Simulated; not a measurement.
System: Si$_{8}$HW$_{4}$C$_{11}$ (interface cell).

```yaml
crystal:
  lattice:
    - [3.08100, 0.00000, 0.00000]
    - [-1.54050, 2.66822, 0.00000]
    - [0.00000, 0.00000, 41.89906]
  atoms:
    - { symbol: H, position: [0.00000, 0.00000, 0.14325] }
    - { symbol: C, position: [0.00000, 0.00000, 0.16963] }
    - { symbol: Si, position: [0.33333, 0.66667, 0.18407] }
    - { symbol: C, position: [0.33333, 0.66667, 0.22942] }
    - { symbol: Si, position: [0.00000, 0.00000, 0.24460] }
    - { symbol: C, position: [0.00000, 0.00000, 0.28981] }
    - { symbol: Si, position: [0.66667, 0.33333, 0.30506] }
    - { symbol: C, position: [0.66667, 0.33333, 0.35045] }
    - { symbol: Si, position: [0.00000, 0.00000, 0.36553] }
    - { symbol: C, position: [0.00000, 0.00000, 0.41079] }
    - { symbol: Si, position: [0.33333, 0.66667, 0.42604] }
    - { symbol: C, position: [0.33333, 0.66667, 0.47144] }
    - { symbol: Si, position: [0.00000, 0.00000, 0.48652] }
    - { symbol: C, position: [0.00000, 0.00000, 0.53182] }
    - { symbol: Si, position: [0.66667, 0.33333, 0.54699] }
    - { symbol: C, position: [0.66667, 0.33333, 0.59211] }
    - { symbol: Si, position: [0.00000, 0.00000, 0.60786] }
    - { symbol: W, position: [0.66667, 0.33333, 0.65426] }
    - { symbol: C, position: [0.00000, 0.00000, 0.68654] }
    - { symbol: W, position: [0.66667, 0.33333, 0.72017] }
    - { symbol: C, position: [0.00000, 0.00000, 0.75354] }
    - { symbol: W, position: [0.66667, 0.33333, 0.78716] }
    - { symbol: C, position: [0.00000, 0.00000, 0.82094] }
    - { symbol: W, position: [0.66667, 0.33333, 0.85247] }
```

Computed without spin polarisation.

All numbers below come from an electronic-structure code, DFT PBE, scalar-relativistic, plane waves, PAW.

> What will maps of the valence pseudo-density and electron localisation function show?

C–H (1.11 Å): the density is about 1.8 e/Å³ at the midpoint; the ELF climbs to about 1 towards the hydrogen, as it does in any bond to H; an ordinary covalent bond to hydrogen.
Si–C (1.88 Å): ρ at the midpoint is about 0.91 e/Å³; the ELF peaks at about 0.95 between the atoms.
W–C (2.22 Å): ρ at the midpoint is about 0.64 e/Å³; the ELF peaks at about 0.80 in the valence shell of C, 0.7 Å from its nucleus, and is about 0.30 at the midpoint.
W–W (2.74 Å): ρ at the midpoint is about 0.44 e/Å³; the ELF is about 0.40 at the midpoint.

> Does the calculation give a band gap?

It is gapless in this calculation (a metal or semimetal).

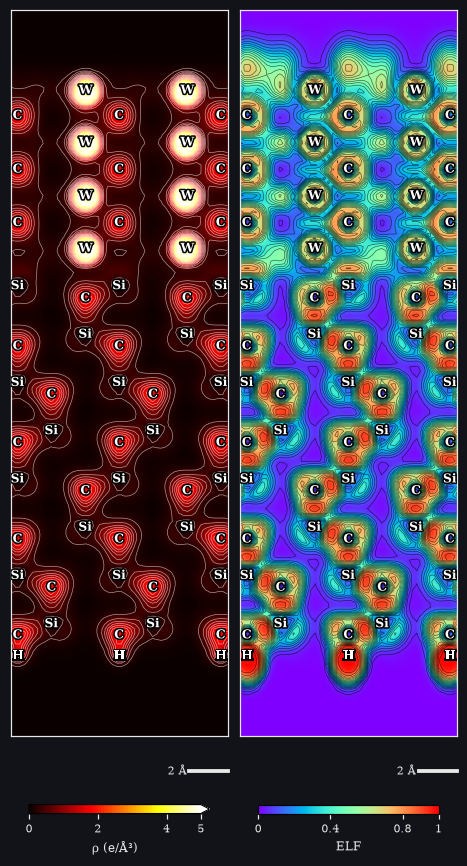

Computed valence pseudo-density and electron localisation function on the (110) plane of the calculation cell, a cut from vacuum to vacuum, in this order. 

Core electrons are frozen (PAW), and the valence fields are smoothed inside the atomic spheres.

The PBE relaxation behind this (24 atoms in its input) took 4.4 min (wall time) on 4 threads of Intel Xeon Platinum 8259CL (Skylake/Cascade Lake), with a peak memory of 1.7 GiB. Launch command: `dft run input.yaml --threads 4 --pin off --max-ram 14336MiB --backend cpu --events-out ev --progress --plain --runs-dir out`. The host was shared, and the program was a development build.
